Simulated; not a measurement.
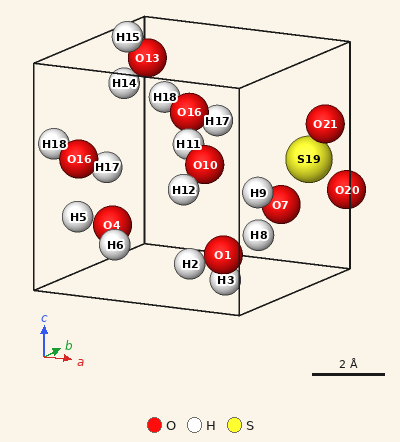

*The starting structure (spheres-only view of the cell of the calculation, seen at an oblique angle; atoms are numbered from 1 in the order of the input).*

## Molecular dynamics of H12SO8 (part 1 of 3)

The run: molecular dynamics of H12SO8 (disordered cell, 21 atoms in the cell). Method and program: DFT LDA, scalar-relativistic, plane waves, PAW, no spin polarisation.

It belongs to a series of runs on one base structure; here: dynamics from the last frame of the run before. Figures and captions count atoms from 1; the log counts them from 0 in places.

Input
```yaml
accuracy: low
crystal:
  lattice:
    - [6.537456, 0.0, 0.0]
    - [0.0, 6.537456, 0.0]
    - [0.0, 0.0, 6.537456]
  atoms:
    - { symbol: O, position: [0.46222729, 0.85374984, 1.03167912] }
    - { symbol: H, position: [0.37277821, 0.71628772, 1.01130839] }
    - { symbol: H, position: [0.43647687, 0.91972258, 0.90593097] }
    - { symbol: O, position: [0.27056596, 0.20760941, 0.2754938] }
    - { symbol: H, position: [0.11838543, 0.17470566, 0.30176082] }
    - { symbol: H, position: [0.34936229, 0.08182032, 0.22352409] }
    - { symbol: O, position: [0.72519172, 0.88770154, 0.2756578] }
    - { symbol: H, position: [0.62647665, 0.8663158, 0.13434111] }
    - { symbol: H, position: [0.67455189, 0.77144859, 0.34699487] }
    - { symbol: O, position: [0.52297692, 0.57277193, 0.49383545] }
    - { symbol: H, position: [0.4069062, 0.64139184, 0.55692003] }
    - { symbol: H, position: [0.47421137, 0.47225473, 0.39890761] }
    - { symbol: O, position: [0.29986041, 0.46818454, 0.96080091] }
    - { symbol: H, position: [0.21292894, 0.41999876, 0.84916479] }
    - { symbol: H, position: [0.26377316, 0.35599046, 1.07252379] }
    - { symbol: O, position: [0.26327024, 0.91612048, 0.62473945] }
    - { symbol: H, position: [0.32566801, 1.05316714, 0.56722763] }
    - { symbol: H, position: [0.11386921, 0.96926423, 0.66460928] }
    - { symbol: S, position: [0.72570192, 0.13908503, 0.42304556] }
    - { symbol: O, position: [0.84357196, 0.25918418, 0.27796863] }
    - { symbol: O, position: [0.83818406, 0.07683178, 0.60426619] }
basis:
  ecutwfc: 420.0
kpoints:
  mp_grid: { grid: [1, 1, 1] }
hamiltonian:
  xc: lda
scf:
  occupations: { method: fermi_dirac, width: 0.05 }
  lower_state_search: "off"
md:
  timestep: 0.75
  n_steps: 400
  ensemble: nvt_langevin
  temperature: 700.0
  initial_velocities: maxwell_boltzmann
  seed: 321013
  friction: 0.02
```

Machine: 1 thread of Arm Neoverse V1, 24 GiB of memory available, shared host.

Launch command:
```bash
dft run input.yaml --threads 1 --pin off --max-ram 3072MiB --backend cpu --events-out ev --progress --plain --runs-dir out
```

Log
```
Warning: md: disabling space-group detection — thermal motion breaks the input geometry's symmetry, so no spatial operation reduces the k-mesh or symmetrises the density; time reversal is kept, so that k and −k are solved as one point where they differ and the mesh holds both, and exact exchange and, on two spinor components, a DFT+U term hold to it where the run has them: on two components no moment then forms, and a state that bears one, which a typed moment (crystal.atoms[].spin; refused beside efield: under a hybrid functional) reaches, can lie lower, under hf by electronvolts; crystal.symmetry.detect: false (a key that needs symmetry detection or time reversal refuses this as the deck is read) with time_reversal: false beside it drops time reversal too
Engine: dft, aarch64-unknown-linux-gnu
Pseudopotentials: kind: paw
Pseudopotential: O, paw, valence charge 6, recommended cutoff 420 eV (normal), O.paw
Pseudopotential: H, paw, valence charge 1, recommended cutoff 420 eV (normal), H.paw
Pseudopotential: S, paw, valence charge 6, recommended cutoff 420 eV (normal), S.paw
Functional definition: SPW92
  exchange = slater_x
  correlation = pw_c
Crystal: 21 atoms, lattice volume = 279.400 Å³
Basis set: ecut = 420 eV, 5449 PW (Γ)
Bands: 54, of which v1, the nominal top of the filled ones, is band 33 counted from 1 (32 counted from 0)
Symmetry: 1 space group operations
k-points: 1
Non-local potential: O, projectors of the file, l = 0: 2, l = 1: 2, l = 2: 1
Non-local potential: H, projectors of the file, l = 0: 2, l = 1: 1
Non-local potential: S, projectors of the file, l = 0: 2, l = 1: 2, l = 2: 2
PAW form: soft (Blöchl's): semilocal exchange-correlation on the pseudo side does not see the compensation charge
PAW frozen core: O, regenerated for the run's functional, and the local potential with it (the file was generated under x = pbe(κ = 0.804, μ = 0.2195149727645171), c = pbe(β = 0.06672455060314922))
PAW frozen core: S, regenerated for the run's functional, and the local potential with it (the file was generated under x = pbe(κ = 0.804, μ = 0.2195149727645171), c = pbe(β = 0.06672455060314922))
PAW one-centre angular grid: O, 110 points (default); XC on 64 Gauss nodes
PAW one-centre angular grid: H, 110 points (default); XC on 64 Gauss nodes
PAW one-centre angular grid: S, 110 points (default); XC on 64 Gauss nodes
Initial density: superposition of atomic densities (neutral atoms: chi_scale 0, normalization atom), corrected by the library's trained network
Initial wavefunctions: pseudopotential atomic-orbital guess
Functional: x = slater, c = lda
SCF iter   1: F=—  HF=-5498.065835 eV  |F-HF|=—  |Δ(HF+E_count)|=         —  Δρ=7.51e-3  dr2=1.09e-1  ethr=1.77e-3  ⟨swp⟩=7.0  Hψ=258  notcnv=0  defer=10
preconditioner: auto → Resta (q_TF=auto, 2.145 Å⁻¹)  ε∞=2.2  [insulator: Δε(μ)=4.410 eV  Ē_g=16.344 eV  σ=0.050 eV  W_gap=1.00  n_scr=32 (ndim 8)  ℏωp=18.0 eV  f_vac=0.366  D(μ)=0.00/eV (n_scr^D=0)  ε∞_Penn≈2.2]
SCF iter   2: F=—  HF=-5498.033966 eV  |F-HF|=—  |Δ(HF+E_count)|=   3.19e-2  Δρ=3.63e-3  dr2=1.95e-2  ethr=1.66e-4  ⟨swp⟩=2.0  Hψ=87  notcnv=0  defer=14
SCF iter   3: F=—  HF=-5498.030393 eV  |F-HF|=—  |Δ(HF+E_count)|=   3.57e-3  Δρ=1.48e-3  dr2=5.41e-3  ethr=2.95e-5  ⟨swp⟩=2.0  Hψ=66  notcnv=0  defer=14
SCF iter   4: F=—  HF=-5498.029542 eV  |F-HF|=—  |Δ(HF+E_count)|=   8.51e-4  Δρ=4.85e-4  dr2=5.70e-4  ethr=8.20e-6  ⟨swp⟩=2.0  Hψ=65  notcnv=0  defer=14
SCF iter   5: F=—  HF=-5498.029496 eV  |F-HF|=—  |Δ(HF+E_count)|=   4.60e-5  Δρ=1.76e-4  dr2=7.06e-5  ethr=8.63e-7  ⟨swp⟩=2.0  Hψ=71  notcnv=0  defer=14
SCF iter   6: F=—  HF=-5498.029547 eV  |F-HF|=—  |Δ(HF+E_count)|=   5.08e-5  Δρ=5.61e-5  dr2=1.12e-5  ethr=1.07e-7  ⟨swp⟩=2.0  Hψ=65  notcnv=0  defer=14
SCF iter   7: F=—  HF=-5498.029554 eV  |F-HF|=—  |Δ(HF+E_count)|=   6.88e-6  Δρ=2.21e-5  dr2=1.41e-6  ethr=1.70e-8  ⟨swp⟩=2.0  Hψ=62  notcnv=0  defer=14
SCF iter   8: F=—  HF=-5498.029555 eV  |F-HF|=—  |Δ(HF+E_count)|=   1.44e-6  Δρ=1.57e-5  dr2=5.83e-7  ethr=2.13e-9  ⟨swp⟩=2.0  Hψ=70  notcnv=0  defer=14
SCF iter   9: F=—  HF=-5498.029555 eV  |F-HF|=—  |Δ(HF+E_count)|=   1.29e-7  Δρ=3.94e-6  dr2=4.87e-8  ethr=8.83e-10  ⟨swp⟩=2.0  Hψ=70  notcnv=0  defer=14
SCF iter  10: F=—  HF=-5498.029555 eV  |F-HF|=—  |Δ(HF+E_count)|=   6.02e-8  Δρ=3.14e-6  dr2=2.63e-8  ethr=3.18e-11  ⟨swp⟩=5.0  Hψ=174  notcnv=0
SCF iter  11: F=-5498.029555 eV  HF=-5498.029555 eV  |F-HF|=3.67e-9  |Δ(HF+E_count)|=   4.65e-9  Δρ=7.93e-7  dr2=1.86e-9  ethr=3.18e-11  ⟨swp⟩=5.0  Hψ=150  notcnv=0
SCF 1 converged in 11 iterations: F = -5498.029555 eV  dr2 = 1.86e-9
  greatest PAW one-centre occupation: 0.876 electrons in one spin orbital (limit 2), on the O atom at site 19 (counted from 0), in its partial waves of l = 0
md step     0: t =     0.00 fs  T =   666.7 K  F+E_penalty+E_count = -5498.02955535 eV  E_kin = 1.809640 eV  (11 SCF iters)
Initial density: handed on by an earlier stage of this run
Initial wavefunctions: those handed on with the density
iter 1 solved again at ethr=4.58e-5 eV; its pass at ethr=3.10e-3 eV (dr2=3.02e-2 eV) is discarded
SCF iter   1: F=—  HF=-5498.194573 eV  |F-HF|=—  |Δ(HF+E_count)|=         —  Δρ=4.94e-3  dr2=3.18e-2  ethr=4.58e-5  ⟨swp⟩=3.0  Hψ=260  notcnv=0
preconditioner: auto → Resta (q_TF=auto, 2.145 Å⁻¹)  ε∞=2.2  [insulator: Δε(μ)=4.479 eV  Ē_g=16.453 eV  σ=0.050 eV  W_gap=1.00  n_scr=32 (ndim 8)  ℏωp=18.0 eV  f_vac=0.358  D(μ)=0.00/eV (n_scr^D=0)  ε∞_Penn≈2.2]
SCF iter   2: F=—  HF=-5498.187799 eV  |F-HF|=—  |Δ(HF+E_count)|=   6.77e-3  Δρ=2.15e-3  dr2=5.37e-3  ethr=4.58e-5  ⟨swp⟩=2.0  Hψ=106  notcnv=0
SCF iter   3: F=—  HF=-5498.187016 eV  |F-HF|=—  |Δ(HF+E_count)|=   7.83e-4  Δρ=9.84e-4  dr2=1.24e-3  ethr=8.13e-6  ⟨swp⟩=2.0  Hψ=77  notcnv=0
SCF iter   4: F=—  HF=-5498.186935 eV  |F-HF|=—  |Δ(HF+E_count)|=   8.09e-5  Δρ=2.50e-4  dr2=1.67e-4  ethr=1.88e-6  ⟨swp⟩=2.0  Hψ=78  notcnv=0
SCF iter   5: F=—  HF=-5498.186924 eV  |F-HF|=—  |Δ(HF+E_count)|=   1.17e-5  Δρ=1.28e-4  dr2=4.82e-5  ethr=2.54e-7  ⟨swp⟩=2.0  Hψ=87  notcnv=0
SCF iter   6: F=—  HF=-5498.186917 eV  |F-HF|=—  |Δ(HF+E_count)|=   6.79e-6  Δρ=5.05e-5  dr2=8.30e-6  ethr=7.30e-8  ⟨swp⟩=2.0  Hψ=61  notcnv=0
SCF iter   7: F=—  HF=-5498.186924 eV  |F-HF|=—  |Δ(HF+E_count)|=   7.50e-6  Δρ=2.24e-5  dr2=1.49e-6  ethr=1.26e-8  ⟨swp⟩=2.0  Hψ=78  notcnv=0
SCF iter   8: F=—  HF=-5498.186925 eV  |F-HF|=—  |Δ(HF+E_count)|=   1.67e-7  Δρ=4.51e-6  dr2=6.55e-8  ethr=2.25e-9  ⟨swp⟩=2.0  Hψ=79  notcnv=0
SCF iter   9: F=—  HF=-5498.186925 eV  |F-HF|=—  |Δ(HF+E_count)|=   9.07e-8  Δρ=3.00e-6  dr2=2.33e-8  ethr=3.18e-11  ⟨swp⟩=5.0  Hψ=173  notcnv=0
SCF iter  10: F=-5498.186925 eV  HF=-5498.186925 eV  |F-HF|=4.51e-9  |Δ(HF+E_count)|=   1.33e-8  Δρ=6.81e-7  dr2=2.10e-9  ethr=3.18e-11  ⟨swp⟩=4.0  Hψ=149  notcnv=0
SCF 2 converged in 10 iterations: F = -5498.186925 eV  dr2 = 2.10e-9
md step     1: t =     0.75 fs  T =   679.4 K  F+E_penalty+E_count = -5498.18692463 eV  E_kin = 1.844241 eV  (10 SCF iters)
[... from here on the SCF iterations and repeated set-up lines of each step are left out, up to the last step ...]
md step     2: t =     1.50 fs  T =   752.6 K  F+E_penalty+E_count = -5498.27257201 eV  E_kin = 2.042920 eV  (10 SCF iters)
md step     3: t =     2.25 fs  T =   765.8 K  F+E_penalty+E_count = -5498.27279267 eV  E_kin = 2.078620 eV  (10 SCF iters)
md step     4: t =     3.00 fs  T =   754.7 K  F+E_penalty+E_count = -5498.20026848 eV  E_kin = 2.048518 eV  (9 SCF iters)
md step     5: t =     3.75 fs  T =   701.6 K  F+E_penalty+E_count = -5498.07363057 eV  E_kin = 1.904348 eV  (8 SCF iters)
md step     6: t =     4.50 fs  T =   639.8 K  F+E_penalty+E_count = -5497.92702087 eV  E_kin = 1.736815 eV  (10 SCF iters)
md step     7: t =     5.25 fs  T =   563.9 K  F+E_penalty+E_count = -5497.84561924 eV  E_kin = 1.530720 eV  (9 SCF iters)
md step     8: t =     6.00 fs  T =   591.4 K  F+E_penalty+E_count = -5497.90967648 eV  E_kin = 1.605293 eV  (8 SCF iters)
md step     9: t =     6.75 fs  T =   628.8 K  F+E_penalty+E_count = -5498.01720901 eV  E_kin = 1.706857 eV  (8 SCF iters)
md step    10: t =     7.50 fs  T =   590.8 K  F+E_penalty+E_count = -5498.00904967 eV  E_kin = 1.603684 eV  (9 SCF iters)
md step    11: t =     8.25 fs  T =   555.4 K  F+E_penalty+E_count = -5497.92695092 eV  E_kin = 1.507677 eV  (8 SCF iters)
md step    12: t =     9.00 fs  T =   540.1 K  F+E_penalty+E_count = -5497.89797194 eV  E_kin = 1.466167 eV  (7 SCF iters)
md step    13: t =     9.75 fs  T =   561.7 K  F+E_penalty+E_count = -5497.89322032 eV  E_kin = 1.524843 eV  (8 SCF iters)
md step    14: t =    10.50 fs  T =   638.6 K  F+E_penalty+E_count = -5497.87750893 eV  E_kin = 1.733394 eV  (10 SCF iters)
md step    15: t =    11.25 fs  T =   619.8 K  F+E_penalty+E_count = -5497.86040545 eV  E_kin = 1.682508 eV  (9 SCF iters)
md step    16: t =    12.00 fs  T =   628.0 K  F+E_penalty+E_count = -5497.88099571 eV  E_kin = 1.704619 eV  (8 SCF iters)
md step    17: t =    12.75 fs  T =   653.8 K  F+E_penalty+E_count = -5497.92163104 eV  E_kin = 1.774714 eV  (8 SCF iters)
md step    18: t =    13.50 fs  T =   636.9 K  F+E_penalty+E_count = -5497.93125531 eV  E_kin = 1.728881 eV  (8 SCF iters)
md step    19: t =    14.25 fs  T =   579.8 K  F+E_penalty+E_count = -5497.90962366 eV  E_kin = 1.573836 eV  (8 SCF iters)
md step    20: t =    15.00 fs  T =   579.0 K  F+E_penalty+E_count = -5497.92823788 eV  E_kin = 1.571693 eV  (9 SCF iters)
md step    21: t =    15.75 fs  T =   619.7 K  F+E_penalty+E_count = -5498.03910512 eV  E_kin = 1.682141 eV  (7 SCF iters)
md step    22: t =    16.50 fs  T =   698.8 K  F+E_penalty+E_count = -5498.17820078 eV  E_kin = 1.896876 eV  (7 SCF iters)
md step    23: t =    17.25 fs  T =   745.5 K  F+E_penalty+E_count = -5498.22805943 eV  E_kin = 2.023720 eV  (8 SCF iters)
md step    24: t =    18.00 fs  T =   760.9 K  F+E_penalty+E_count = -5498.17024078 eV  E_kin = 2.065440 eV  (8 SCF iters)
md step    25: t =    18.75 fs  T =   798.7 K  F+E_penalty+E_count = -5498.16913753 eV  E_kin = 2.168172 eV  (8 SCF iters)
md step    26: t =    19.50 fs  T =   848.1 K  F+E_penalty+E_count = -5498.25972662 eV  E_kin = 2.302167 eV  (8 SCF iters)
md step    27: t =    20.25 fs  T =   890.3 K  F+E_penalty+E_count = -5498.32190691 eV  E_kin = 2.416609 eV  (8 SCF iters)
md step    28: t =    21.00 fs  T =   748.7 K  F+E_penalty+E_count = -5498.27179862 eV  E_kin = 2.032226 eV  (7 SCF iters)
md step    29: t =    21.75 fs  T =   639.3 K  F+E_penalty+E_count = -5498.17470525 eV  E_kin = 1.735446 eV  (7 SCF iters)
md step    30: t =    22.50 fs  T =   595.9 K  F+E_penalty+E_count = -5498.11042541 eV  E_kin = 1.617641 eV  (9 SCF iters)
md step    31: t =    23.25 fs  T =   607.3 K  F+E_penalty+E_count = -5498.10113973 eV  E_kin = 1.648550 eV  (7 SCF iters)
md step    32: t =    24.00 fs  T =   646.7 K  F+E_penalty+E_count = -5498.13160620 eV  E_kin = 1.755434 eV  (8 SCF iters)
md step    33: t =    24.75 fs  T =   637.9 K  F+E_penalty+E_count = -5498.10850458 eV  E_kin = 1.731512 eV  (8 SCF iters)
md step    34: t =    25.50 fs  T =   633.8 K  F+E_penalty+E_count = -5497.99551900 eV  E_kin = 1.720361 eV  (8 SCF iters)
md step    35: t =    26.25 fs  T =   556.3 K  F+E_penalty+E_count = -5497.83791039 eV  E_kin = 1.510164 eV  (8 SCF iters)
md step    36: t =    27.00 fs  T =   513.1 K  F+E_penalty+E_count = -5497.74590441 eV  E_kin = 1.392862 eV  (7 SCF iters)
md step    37: t =    27.75 fs  T =   481.2 K  F+E_penalty+E_count = -5497.80949668 eV  E_kin = 1.306299 eV  (7 SCF iters)
md step    38: t =    28.50 fs  T =   550.5 K  F+E_penalty+E_count = -5498.01987770 eV  E_kin = 1.494244 eV  (8 SCF iters)
md step    39: t =    29.25 fs  T =   609.0 K  F+E_penalty+E_count = -5498.17397934 eV  E_kin = 1.653039 eV  (8 SCF iters)
md step    40: t =    30.00 fs  T =   605.6 K  F+E_penalty+E_count = -5498.15042250 eV  E_kin = 1.643883 eV  (10 SCF iters)
md step    41: t =    30.75 fs  T =   576.0 K  F+E_penalty+E_count = -5498.04176331 eV  E_kin = 1.563522 eV  (8 SCF iters)
md step    42: t =    31.50 fs  T =   606.7 K  F+E_penalty+E_count = -5497.96139169 eV  E_kin = 1.646959 eV  (8 SCF iters)
md step    43: t =    32.25 fs  T =   561.9 K  F+E_penalty+E_count = -5497.91070325 eV  E_kin = 1.525177 eV  (7 SCF iters)
md step    44: t =    33.00 fs  T =   542.5 K  F+E_penalty+E_count = -5497.89798644 eV  E_kin = 1.472472 eV  (7 SCF iters)
md step    45: t =    33.75 fs  T =   553.6 K  F+E_penalty+E_count = -5497.95018604 eV  E_kin = 1.502743 eV  (8 SCF iters)
md step    46: t =    34.50 fs  T =   615.6 K  F+E_penalty+E_count = -5498.02137626 eV  E_kin = 1.671153 eV  (8 SCF iters)
md step    47: t =    35.25 fs  T =   651.3 K  F+E_penalty+E_count = -5498.03266596 eV  E_kin = 1.768014 eV  (8 SCF iters)
md step    48: t =    36.00 fs  T =   620.5 K  F+E_penalty+E_count = -5497.93163179 eV  E_kin = 1.684322 eV  (7 SCF iters)
md step    49: t =    36.75 fs  T =   573.5 K  F+E_penalty+E_count = -5497.83081230 eV  E_kin = 1.556810 eV  (8 SCF iters)
md step    50: t =    37.50 fs  T =   544.2 K  F+E_penalty+E_count = -5497.85898377 eV  E_kin = 1.477207 eV  (9 SCF iters)
md step    51: t =    38.25 fs  T =   579.7 K  F+E_penalty+E_count = -5497.97358498 eV  E_kin = 1.573531 eV  (8 SCF iters)
md step    52: t =    39.00 fs  T =   628.8 K  F+E_penalty+E_count = -5498.03981183 eV  E_kin = 1.706779 eV  (7 SCF iters)
md step    53: t =    39.75 fs  T =   617.3 K  F+E_penalty+E_count = -5498.02067330 eV  E_kin = 1.675759 eV  (7 SCF iters)
md step    54: t =    40.50 fs  T =   603.9 K  F+E_penalty+E_count = -5498.01775199 eV  E_kin = 1.639376 eV  (7 SCF iters)
md step    55: t =    41.25 fs  T =   611.2 K  F+E_penalty+E_count = -5498.01106609 eV  E_kin = 1.659107 eV  (8 SCF iters)
md step    56: t =    42.00 fs  T =   611.3 K  F+E_penalty+E_count = -5497.97705576 eV  E_kin = 1.659345 eV  (8 SCF iters)
md step    57: t =    42.75 fs  T =   584.1 K  F+E_penalty+E_count = -5497.97996236 eV  E_kin = 1.585507 eV  (8 SCF iters)
md step    58: t =    43.50 fs  T =   578.7 K  F+E_penalty+E_count = -5498.01904248 eV  E_kin = 1.570931 eV  (7 SCF iters)
md step    59: t =    44.25 fs  T =   586.4 K  F+E_penalty+E_count = -5498.04158945 eV  E_kin = 1.591731 eV  (8 SCF iters)
md step    60: t =    45.00 fs  T =   576.0 K  F+E_penalty+E_count = -5498.00201388 eV  E_kin = 1.563476 eV  (9 SCF iters)
md step    61: t =    45.75 fs  T =   546.0 K  F+E_penalty+E_count = -5497.93789168 eV  E_kin = 1.482224 eV  (8 SCF iters)
md step    62: t =    46.50 fs  T =   531.2 K  F+E_penalty+E_count = -5497.97089765 eV  E_kin = 1.441841 eV  (7 SCF iters)
md step    63: t =    47.25 fs  T =   559.7 K  F+E_penalty+E_count = -5498.10084402 eV  E_kin = 1.519261 eV  (7 SCF iters)
md step    64: t =    48.00 fs  T =   561.6 K  F+E_penalty+E_count = -5498.20486792 eV  E_kin = 1.524535 eV  (7 SCF iters)
md step    65: t =    48.75 fs  T =   568.4 K  F+E_penalty+E_count = -5498.24277155 eV  E_kin = 1.542869 eV  (7 SCF iters)
md step    66: t =    49.50 fs  T =   547.4 K  F+E_penalty+E_count = -5498.23370920 eV  E_kin = 1.485962 eV  (7 SCF iters)
md step    67: t =    50.25 fs  T =   521.9 K  F+E_penalty+E_count = -5498.18445819 eV  E_kin = 1.416608 eV  (7 SCF iters)
md step    68: t =    51.00 fs  T =   508.6 K  F+E_penalty+E_count = -5498.13992316 eV  E_kin = 1.380479 eV  (7 SCF iters)
md step    69: t =    51.75 fs  T =   463.2 K  F+E_penalty+E_count = -5498.13651560 eV  E_kin = 1.257279 eV  (7 SCF iters)
md step    70: t =    52.50 fs  T =   486.1 K  F+E_penalty+E_count = -5498.19172890 eV  E_kin = 1.319528 eV  (8 SCF iters)
md step    71: t =    53.25 fs  T =   494.3 K  F+E_penalty+E_count = -5498.27022105 eV  E_kin = 1.341851 eV  (7 SCF iters)
md step    72: t =    54.00 fs  T =   474.2 K  F+E_penalty+E_count = -5498.31708689 eV  E_kin = 1.287072 eV  (7 SCF iters)
md step    73: t =    54.75 fs  T =   461.0 K  F+E_penalty+E_count = -5498.30083891 eV  E_kin = 1.251351 eV  (8 SCF iters)
md step    74: t =    55.50 fs  T =   424.0 K  F+E_penalty+E_count = -5498.21371042 eV  E_kin = 1.151022 eV  (7 SCF iters)
automatic band count: iteration 1 solves 39 bands in place of 54: the levels show a gap, and the empty bands left out lie too high to hold charge; the band table lists the bands solved (type scf.n_extra_bands for more)
preconditioner: auto
[...]
SCF iter   1: F=—  HF=-5497.451827 eV  |F-HF|=—  |Δ(HF+E_count)|=         —  Δρ=4.76e-3  dr2=3.24e-2  ethr=4.65e-5  ⟨swp⟩=4.0  Hψ=301  notcnv=0
preconditioner: auto → Resta (q_TF=auto, 2.145 Å⁻¹)  ε∞=2.2  [insulator: Δε(μ)=4.286 eV  Ē_g=16.603 eV  σ=0.050 eV  W_gap=1.00  n_scr=32 (ndim 8)  ℏωp=18.0 eV  f_vac=0.367  D(μ)=0.00/eV (n_scr^D=0)  ε∞_Penn≈2.2]
SCF iter   2: F=—  HF=-5497.445223 eV  |F-HF|=—  |Δ(HF+E_count)|=   6.60e-3  Δρ=2.10e-3  dr2=4.75e-3  ethr=4.65e-5  ⟨swp⟩=2.0  Hψ=107  notcnv=0
SCF iter   3: F=—  HF=-5497.444643 eV  |F-HF|=—  |Δ(HF+E_count)|=   5.80e-4  Δρ=9.50e-4  dr2=1.08e-3  ethr=7.19e-6  ⟨swp⟩=2.0  Hψ=80  notcnv=0
SCF iter   4: F=—  HF=-5497.444622 eV  |F-HF|=—  |Δ(HF+E_count)|=   2.11e-5  Δρ=1.51e-4  dr2=6.65e-5  ethr=1.63e-6  ⟨swp⟩=2.0  Hψ=80  notcnv=0
SCF iter   5: F=—  HF=-5497.444633 eV  |F-HF|=—  |Δ(HF+E_count)|=   1.04e-5  Δρ=1.04e-4  dr2=2.90e-5  ethr=1.01e-7  ⟨swp⟩=2.0  Hψ=86  notcnv=0
SCF iter   6: F=—  HF=-5497.444627 eV  |F-HF|=—  |Δ(HF+E_count)|=   5.55e-6  Δρ=3.67e-5  dr2=3.46e-6  ethr=4.40e-8  ⟨swp⟩=2.0  Hψ=71  notcnv=0
SCF iter   7: F=—  HF=-5497.444639 eV  |F-HF|=—  |Δ(HF+E_count)|=   1.23e-5  Δρ=1.45e-5  dr2=5.70e-7  ethr=5.24e-9  ⟨swp⟩=2.0  Hψ=71  notcnv=0
SCF iter   8: F=—  HF=-5497.444640 eV  |F-HF|=—  |Δ(HF+E_count)|=   5.02e-7  Δρ=3.26e-6  dr2=4.25e-8  ethr=8.64e-10  ⟨swp⟩=3.0  Hψ=86  notcnv=0
SCF iter   9: F=-5497.444640 eV  HF=-5497.444640 eV  |F-HF|=1.06e-8  |Δ(HF+E_count)|=   9.83e-8  Δρ=1.93e-6  dr2=1.14e-8  ethr=3.18e-11  ⟨swp⟩=5.0  Hψ=156  notcnv=0
SCF 401 converged in 9 iterations: F = -5497.444640 eV  dr2 = 1.14e-8
md step   400: t =   300.00 fs  T =   643.3 K  F+E_penalty+E_count = -5497.44463988 eV  E_kin = 1.746248 eV  (9 SCF iters)
```

Cost: the LDA dynamics run behind this (21 atoms in its input) took 6.8 min of wall time on one thread of Arm Neoverse V1. The machine was shared with other jobs. The program was a development build.
